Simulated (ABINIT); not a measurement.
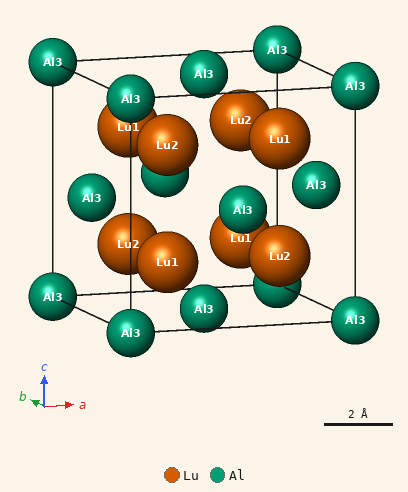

Figure 1. The structure (spheres-only view of the cell 4 times as large as that of the calculation, set on its symmetry axes, seen slightly off an axis; atoms are numbered from 1 in the order of the input). An atom can appear more than once, as a periodic image.

# Run report: Lu$_{2}$Al, optical-spectrum calculation (part 1 of 2)

Lu$_{2}$Al (3 atoms in the cell), computed with Kohn-Sham DFT of a periodic cell, PW91, PseudoDojo NC SR PBE v0.4 lanthanides 3+ (4f in core; v0.4.1 standard for the other elements), no spin polarisation (ABINIT 10.8.3).

The structure was built on a prototype by a generator; it need not be a known phase.

**Input file**
```
# Datasets
ndtset 3

# Pseudopotentials
pp_dirpath "./"
pseudos "Lu.upf, Al.upf"

# Structure
structure "poscar:POSCAR"
natom 3

# Plane-wave basis
ecut 23.0

# k points
ngkpt 8 8 8
nshiftk 4
shiftk
     0.5000000000     0.5000000000     0.5000000000
     0.5000000000     0.0000000000     0.0000000000
     0.0000000000     0.5000000000     0.0000000000
     0.0000000000     0.0000000000     0.5000000000
istwfk *1

# Exchange and correlation
ixc -109134

# Bands and occupations
occopt 3
tsmear 0.2 eV

# SCF cycle
nstep 80
diemac 1000.0

# Output
iomode 3
prteig 0
prtebands 0

# Dataset 1: ground state
nband1 17
tolvrs1 1.0e-12
prtden1 1
prtwf1 0
kptopt1 1

# Dataset 2: empty bands at fixed density
iscf2 -3
getden2 1
nband2 28
nbdbuf2 4
tolwfr2 1.0e-12
nstep2 120
prtden2 0
kptopt2 1

# Dataset 3: wave functions and velocity matrix elements in the full zone
optdriver3 8
wfk_task3 "wfk_optics_fullbz"
getwfk3 2
nband3 24
kptopt3 1
prtevk3 1
inclvkb3 2
```

**File POSCAR**
```
Lu2Al
1.0
    0.0000000000      3.4972100000      3.4972100000
    3.4972100000      0.0000000000      3.4972100000
    3.4972100000      3.4972100000      0.0000000000
Lu Al
2 1
Direct
    0.2500000000      0.2500000000      0.2500000000  Lu
    0.7500000000      0.7500000000      0.7500000000  Lu
    0.0000000000      0.0000000000      0.0000000000  Al
```

**File optic.abi**
```
&FILES
 ddkfile_1 = 'runo_DS3_1_EVK.nc',
 ddkfile_2 = 'runo_DS3_2_EVK.nc',
 ddkfile_3 = 'runo_DS3_3_EVK.nc',
 wfkfile = 'runo_DS3_WFK.nc'
/
&PARAMETERS
 broadening = 0.005512,
 domega = 0.002,
 maxomega = 0.8,
 scissor = 0.000000,
 tolerance = 0.002
/
&COMPUTATIONS
 num_lin_comp = 1,
 lin_comp = 11,
 num_nonlin_comp = 0
/
```

Launch command:
```bash
abinit run.abi > log 2>&1
optic optic.abi > optic.log 2>&1
```

**What the program printed**
```
.Version 10.8.3 of ABINIT
 DATASET    1 : space group Fm -3 m (#225); Bravais cF (face-center cubic)
================================================================================
 Values of the parameters that define the memory need for DATASET  1.
     intxc =       0    ionmov =       0      iscf =       7    lmnmax =       7
     lnmax =       7     mgfft =      45  mpssoang =       4    mqgrid =    3001
     natom =       3  nloc_mem =       1    nspden =       1   nspinor =       1
    nsppol =       1      nsym =      48    n1xccc =    2501    ntypat =       2
    occopt =       3   xclevel =       2
       mpw =        3054          nfft =       91125          nkpt =          60
================================================================================
================================================================================

 DATASET    2 : space group Fm -3 m (#225); Bravais cF (face-center cubic)
================================================================================
 Values of the parameters that define the memory need for DATASET  2.
     intxc =       0    ionmov =       0      iscf =      -3    lmnmax =       7
     lnmax =       7     mgfft =      45  mpssoang =       4    mqgrid =    3001
     natom =       3  nloc_mem =       1    nspden =       1   nspinor =       1
    nsppol =       1      nsym =      48    n1xccc =    2501    ntypat =       2
    occopt =       3   xclevel =       2
       mpw =        3054          nfft =       91125          nkpt =          60
================================================================================
================================================================================

 DATASET    3 : space group Fm -3 m (#225); Bravais cF (face-center cubic)
================================================================================
 Values of the parameters that define the memory need for DATASET  3.
     intxc =       0    ionmov =       0      iscf =       7    lmnmax =       7
     lnmax =       7     mgfft =      45  mpssoang =       4    mqgrid =    3001
     natom =       3  nloc_mem =       1    nspden =       1   nspinor =       1
    nsppol =       1      nsym =      48    n1xccc =    2501    ntypat =       2
    occopt =       3   xclevel =       2
       mpw =        3054          nfft =       91125          nkpt =          60
================================================================================
================================================================================

--------------------------------------------------------------------------------
------------- Echo of variables that govern the present computation ------------
--------------------------------------------------------------------------------
 -outvars: echo values of preprocessed input variables --------
            acell      1.0000000000E+00  1.0000000000E+00  1.0000000000E+00 Bohr
              amu      1.74967000E+02  2.69815390E+01
           diemac      1.00000000E+03
             ecut      2.30000000E+01 Hartree
           getden1          0
           getden2          1
           getden3          0
           getwfk1          0
           getwfk2          0
           getwfk3          2
             iscf1          7
             iscf2         -3
             iscf3          7
              ixc     -109134
           jdtset        1    2    3
                       outvar_i_n : Printing only first  50 k-points.
         kptrlatt        8   -8    8     -8    8    8     -8   -8    8
          kptrlen      1.05740306E+02
            natom           3
            nband1         17
            nband2         28
            nband3         24
           nbdbuf1          0
           nbdbuf2          4
           nbdbuf3          0
           ndtset           3
            ngfft          45      45      45
             nkpt          60
            nstep1         80
            nstep2        120
            nstep3         80
             nsym          48
           ntypat           2
                       prtocc : prtvol=0, do not print more k-points.
                       prtocc : prtvol=0, do not print more k-points.
                       prtocc : prtvol=0, do not print more k-points.
           occopt           3
        optdriver1          0
        optdriver2          0
        optdriver3          8
           prtden1          1
           prtden2          0
           prtden3          1
        prtebands           0
           prteig           0
           prtevk1          0
           prtevk2          0
           prtevk3          1
            prtwf1          0
            prtwf2          1
            prtwf3          1
            rprim      0.0000000000E+00  6.6087691048E+00  6.6087691048E+00
                       6.6087691048E+00  0.0000000000E+00  6.6087691048E+00
                       6.6087691048E+00  6.6087691048E+00  0.0000000000E+00
           shiftk      5.00000000E-01  5.00000000E-01  5.00000000E-01
          spgroup         225
           tolvrs1     1.00000000E-12
           tolvrs2     0.00000000E+00
           tolvrs3     0.00000000E+00
           tolwfr1     0.00000000E+00
           tolwfr2     1.00000000E-12
           tolwfr3     0.00000000E+00
           tsmear      7.34986444E-03 Hartree
            typat      1  1  2
         wfk_task1          0
         wfk_task2          0
         wfk_task3          7
                       outvars : Printing only first  50 k-points.
           xangst      1.7486050000E+00  1.7486050000E+00  1.7486050000E+00
                       5.2458150000E+00  5.2458150000E+00  5.2458150000E+00
                       0.0000000000E+00  0.0000000000E+00  0.0000000000E+00
            xcart      3.3043845524E+00  3.3043845524E+00  3.3043845524E+00
                       9.9131536572E+00  9.9131536572E+00  9.9131536572E+00
                       0.0000000000E+00  0.0000000000E+00  0.0000000000E+00
             xred      2.5000000000E-01  2.5000000000E-01  2.5000000000E-01
                       7.5000000000E-01  7.5000000000E-01  7.5000000000E-01
                       0.0000000000E+00  0.0000000000E+00  0.0000000000E+00
            znucl       71.00000   13.00000

================================================================================

 chkinp: Checking input parameters for consistency, jdtset=   1.

 chkinp: Checking input parameters for consistency, jdtset=   2.

 chkinp: Checking input parameters for consistency, jdtset=   3.

================================================================================
== DATASET  1 ==================================================================

--- !DatasetInfo
iteration_state: {dtset: 1, }
dimensions: {natom: 3, nkpt: 60, mband: 17, nsppol: 1, nspinor: 1, nspden: 1, mpw: 3054, }
cutoff_energies: {ecut:  23.0, pawecutdg:  -1.0, }
electrons: {nelect:   2.50000000E+01, charge:   0.00000000E+00, occopt:   3.00000000E+00, tsmear:   7.34986444E-03, }
meta: {optdriver: 0, ionmov: 0, optcell: 0, iscf: 7, paral_kgb: 0, }
...

 Real(R)+Recip(G) space primitive vectors, cartesian coordinates (Bohr,Bohr^-1):
 R(1)=  0.0000000  6.6087691  6.6087691  G(1)= -0.0756571  0.0756571  0.0756571
 R(2)=  6.6087691  0.0000000  6.6087691  G(2)=  0.0756571 -0.0756571  0.0756571
 R(3)=  6.6087691  6.6087691  0.0000000  G(3)=  0.0756571  0.0756571 -0.0756571
 Unit cell volume ucvol=  5.7728694E+02 bohr^3
 Angles (23,13,12)=  6.00000000E+01  6.00000000E+01  6.00000000E+01 degrees

 getcut: wavevector=  0.0000  0.0000  0.0000  ngfft=  45  45  45
         ecut(hartree)=     23.000   => boxcut(ratio)=   2.18066

--- Pseudopotential description ------------------------------------------------
- pspini: atom type   1  psp file is ./Lu.upf
  71.00000  11.00000  180302                  znucl, zion, pspdat
12 -101130 3 -1 2032                          pspcod,pspxc,lmax,lloc,mmax
     nproj     2     2     2     1

- pspini: atom type   2  psp file is ./Al.upf
  13.00000   3.00000  171031                  znucl, zion, pspdat
12 -101130 2 -1 1876                          pspcod,pspxc,lmax,lloc,mmax
     nproj     2     2     2     0

   1.45339709E+03                                ecore*ucvol(ha*bohr**3)
--------------------------------------------------------------------------------

================================================================================

--- !BeginCycle
iteration_state: {dtset: 1, }
solver: {iscf: 7, nstep: 80, nline: 4, wfoptalg: 0, }
tolerances: {tolvrs: 1.00E-12, }
...

     iter   Etot(hartree)      deltaE(h)  residm     vres2
 ETOT  1  -96.968077422789    -9.697E+01 6.716E-02 1.449E+02
 ETOT  2  -97.031493144232    -6.342E-02 1.540E-02 1.800E+00
 ETOT  3  -97.031737484596    -2.443E-04 3.763E-03 4.510E-02
 ETOT  4  -97.031743160354    -5.676E-06 3.117E-03 4.101E-03
 ETOT  5  -97.031743690448    -5.301E-07 2.916E-03 2.392E-04
 ETOT  6  -97.031743736607    -4.616E-08 4.910E-03 2.294E-06
 ETOT  7  -97.031743741582    -4.975E-09 3.215E-03 2.441E-07
 ETOT  8  -97.031743743362    -1.781E-09 2.742E-03 7.473E-09
 ETOT  9  -97.031743744225    -8.624E-10 4.911E-04 2.945E-11
 ETOT 10  -97.031743744702    -4.769E-10 4.113E-04 1.169E-11
 ETOT 11  -97.031743744985    -2.829E-10 1.441E-04 3.629E-14

 At SCF step   11       vres2   =  3.63E-14 < tolvrs=  1.00E-12 =>converged.

 Cartesian components of stress tensor (hartree/bohr^3)
  sigma(1 1)=  3.67052452E-05  sigma(3 2)=  0.00000000E+00
  sigma(2 2)=  3.67052452E-05  sigma(3 1)=  0.00000000E+00
  sigma(3 3)=  3.67052452E-05  sigma(2 1)=  0.00000000E+00
```

Cost: the ABINIT run behind this (3 atoms in its input) took 8.6 min of wall time on one thread of Arm Neoverse V2. The host was shared with other jobs.
